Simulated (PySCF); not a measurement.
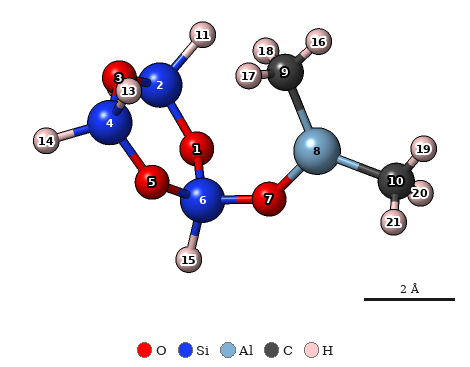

The structure as given in the input (ball-and-stick view, seen at a tilt; atoms are numbered from 1 in the order of the input). Sticks mark near contacts.

## Core-level calculation of C₂H₁₁AlO₄Si₃

- system: C₂H₁₁AlO₄Si₃
- method: delta-SCF UKS SCAN, pcX-2 on the ionised atom, pcseg-1 elsewhere, spin-free X2C (PySCF 2.14.0)

Figures and captions count atoms from 1; the log counts them from 0 in places.

Input file
```
{"job": {"kind": "xps", "holes": 5}, "charge": 0, "multiplicity": 1}
O     -0.065423     0.070155    -2.240061
Si    -1.379290     1.076699    -2.352245
O     -2.593662     0.427338    -1.420661
Si    -2.681972    -0.981439    -0.540890
O     -1.216093    -1.746760    -0.670604
Si     0.236285    -1.310700    -1.359283
O      1.339206    -1.006932    -0.203163
Al     1.575876     0.013182     1.171205
C      0.076041     1.167605     1.646481
C      3.290709    -0.119731     2.077963
H     -1.023588     2.420452    -1.822724
H     -1.825644     1.161387    -3.766916
H     -2.953734    -0.651657     0.883458
H     -3.748648    -1.851817    -1.099599
H      0.701173    -2.383953    -2.257036
H      0.306961     1.877647     2.455707
H     -0.786478     0.562085     1.976012
H     -0.271515     1.752827     0.777696
H      3.354757     0.531950     2.963438
H      4.117211     0.152019     1.399766
H      3.485624    -1.154973     2.404938
```

The first line tells a small driver script what to run in PySCF; the rest is the geometry in Å.

Launched with:
```bash
OMP_NUM_THREADS=1 python <driver script> task.json out
```

Log
```
ground state, core basis on atom 0 (O), 242 functions
  cycle   1  E = -1496.60259951  |g| = 1.56e+00
  cycle   2  E = -1495.47475985  |g| = 2.82e+00
  cycle   3  E = -1497.04505863  |g| = 3.19e-01
  cycle   4  E = -1497.06622033  |g| = 1.33e-01
  cycle   5  E = -1497.06946587  |g| = 5.81e-02
  cycle   6  E = -1497.07013265  |g| = 1.25e-02
  cycle   7  E = -1497.07016298  |g| = 4.67e-03
  cycle   8  E = -1497.07017224  |g| = 2.06e-03
  cycle   9  E = -1497.07017257  |g| = 4.48e-04
  E(ground) = -1497.21482186 Eh
hole in O 1s of atom 0
  cycle   1  E = -1476.46786847  |g| = 2.23e+00
[... 9 cycles left out ...]
  E(ion) = -1477.44876238 Eh   <S^2> = 0.7620   hole on atom = 1.000   binding energy = 537.862 eV
ground state, core basis on atom 1 (Si), 253 functions
[... 7 cycles left out ...]
  E(ground) = -1497.24975795 Eh
hole in Si 2p of atom 1
[... 10 cycles left out ...]
  E(ion) = -1493.26880466 Eh   <S^2> = 0.7511   hole on atom = 1.003   binding energy = 108.327 eV
  2p3/2 = 108.069 eV   2p1/2 = 108.696 eV
ground state, core basis on atom 4 (O), 242 functions
[... 6 cycles left out ...]
  E(ground) = -1497.21481087 Eh
hole in O 1s of atom 4
[... 10 cycles left out ...]
  E(ion) = -1477.44928128 Eh   <S^2> = 0.7620   hole on atom = 1.000   binding energy = 537.847 eV
ground state, core basis on atom 5 (Si), 253 functions
[... 7 cycles left out ...]
  E(ground) = -1497.25837378 Eh
hole in Si 2p of atom 5
[... 10 cycles left out ...]
  E(ion) = -1493.28123876 Eh   <S^2> = 0.7516   hole on atom = 1.003   binding energy = 108.223 eV
  2p3/2 = 108.056 eV   2p1/2 = 108.683 eV
ground state, core basis on atom 6 (O), 242 functions
[... 7 cycles left out ...]
  E(ground) = -1497.21418595 Eh
hole in O 1s of atom 6
  cycle   1  E = -1476.48379005  |g| = 2.23e+00
  cycle   2  E = -1476.02379916  |g| = 2.21e+00
  cycle   3  E = -1477.26743061  |g| = 4.18e-01
  cycle   4  E = -1477.29322502  |g| = 2.77e-01
  cycle   5  E = -1477.32364479  |g| = 6.37e-02
  cycle   6  E = -1477.32477945  |g| = 2.83e-02
  cycle   7  E = -1477.32514877  |g| = 7.38e-03
  cycle   8  E = -1477.32516590  |g| = 4.15e-03
  cycle   9  E = -1477.32517155  |g| = 9.00e-04
  cycle  10  E = -1477.32517260  |g| = 2.87e-04
  E(ion) = -1477.47152236 Eh   <S^2> = 0.7622   hole on atom = 1.000   binding energy = 537.225 eV
```

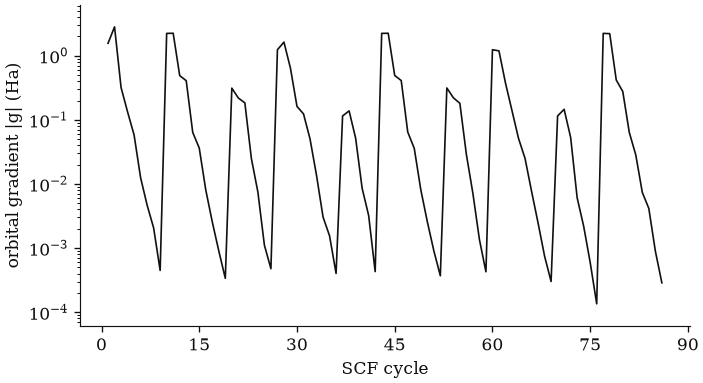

Convergence of the self-consistent field: orbital gradient |g| against the SCF cycle. All cycles printed in the log are drawn one after another.

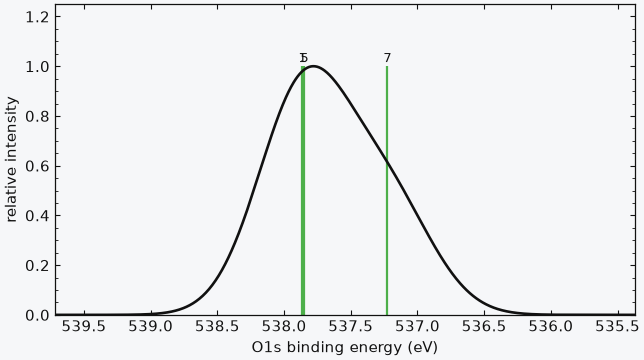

O1s binding energies by ΔSCF of the atoms computed, labelled by atom number, with a Gaussian envelope of 0.8 eV full width. They run from 537.23 eV (atom 7) to 537.86 eV (atom 1).

Results in brief

| quantity | value |
| --- | --- |
| outcome | converged |
| hardware | 1 CPU thread, shared host |
| wall time | 3.1 min |
| peak memory | 1.2 GiB |

Hardware: one thread of Arm Neoverse N1. The machine was shared with other jobs.
